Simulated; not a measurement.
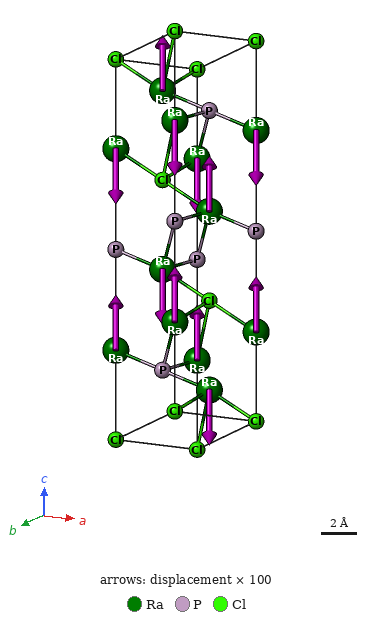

This is a relaxation of solid Ra$_{2}$PCl (built on the Ba2PCl-type type) (coarse preliminary run). The starting structure is drawn; purple arrows show the displacements (the part carried along by the change of the cell is left out), magnified 100 times.

Style: ball-and-stick. Shown: the conventional cell (3 times the calculation's cell), from a free direction. Lengths and directions refer to the drawn axes.

Case: volume 44.580 Å^3/atom.

Theory: DFT PBE, scalar-relativistic, plane waves, PAW. Settings: plane-wave cutoff 600 eV; k-point mesh 4 × 4 × 4; occupations gaussian; smearing width 0.05 eV; no spin polarisation; cell relaxed at fixed volume; force threshold 0.04 eV/Å; at most 40 steps.

**Atoms of which element are displaced furthest, and by how much?**

Radium: up to 0.037 Å, against 0.000 Å for chlorine.

**What did the optimiser do to the structure, and how much energy did it gain?**

The largest moves relative to the cell, 0.037 Å, are those of Ra atoms. Cl and P stay in place. The drawn cell changes at constant volume: a = b 4.937 → 4.947 Å (+0.2 %), c 25.347 → 25.237 Å (−0.4 %). Some distances before and after: Cl–Ra 3.784 → 3.757 Å, P–Ra 3.337 → 3.358 Å. The space group stays R-3m (No. 166). After 2 accepted moves (3 points after the start) the energy has fallen by 2.0 meV per atom. The largest force component goes from 0.2 to 0.0025 eV/Å. Pressure: −1.96 GPa at the start and −2.22 GPa at the end. The SCF was repeated once at an unchanged geometry on a basis and grid sized afresh for the cell, which shifted the energy by less than 0.05 meV per atom at most.

A run of the PBE fixed-volume relaxation behind this (4 atoms in its input) took 16 s of wall time on 2 threads of Arm Neoverse V2, with a peak memory of 0.84 GiB. The command was `dft run input.yaml --threads 2 --pin off --max-ram 3072MiB --backend cpu --events-out ev --progress --plain --runs-dir out`. The host was shared, so the time is rough. The program was a development build.
